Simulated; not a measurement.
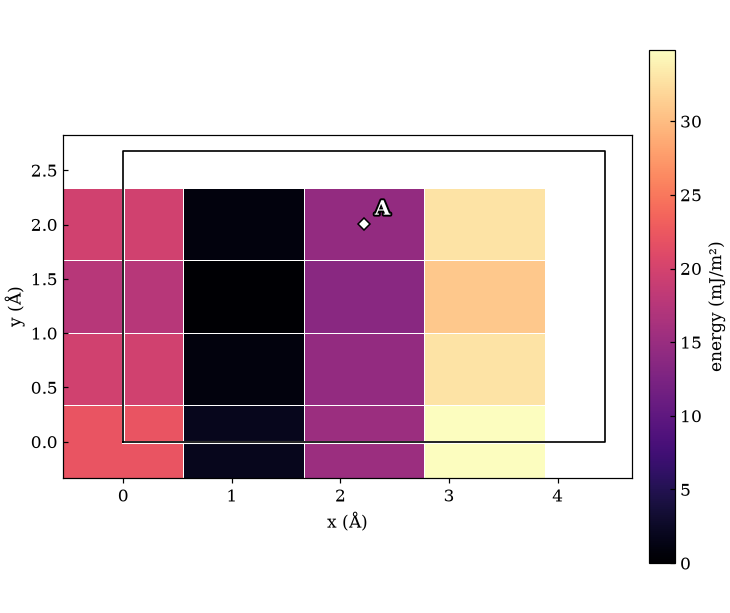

A bilayer of two SiO sheets of the puckered type, the upper one turned by 180 degrees about the normal (8 atoms in the cell). The upper layer of a bilayer is slid over the lower one; relaxed at each slide: nothing; the origin of the map has Si6 above Si1; the distance between the facing planes is held at 4.40 Å. Places are given modulo a cell vector. The map is drawn in real space over the plane of the slide. Grid: 4 × 4 points; 12 points were computed and 4 follow by symmetry. Energies: mJ/m², counted from the lowest grid point. At a held distance the lowest stacking need not be the one that binds best once the distance relaxes. Computed with an electronic-structure code, DFT PBE+D3(BJ), scalar-relativistic, plane waves, PAW. Settings: cutoff 420 eV, k-mesh 6×10×1, gaussian smearing 0.05 eV, no spin polarisation.

In the figure: one coloured cell a grid point, the outline of one cell of the plane, the point A.

Question: Is A at rest? If not, where is it pushed?

Answer: A, at (2/4, 3/4) of the cell vectors, is not a stationary point. The computed force is 0.016 eV/Å in the plane, pointing left in the picture (components −0.015 and −0.001 eV/Å, for the cell of 11.86 Å², or 21 mJ/m² for each Å).

PAW datasets: the set soft_1.

Run time: the run behind this (8 atoms in its input) took 4.1 min (wall time) on one thread of Arm Neoverse V2. Command: `dft run input.yaml --threads 1 --pin off --max-ram 3072MiB --backend cpu --events-out ev --progress --plain --runs-dir out`. The host was shared with other jobs. The program was a development build.
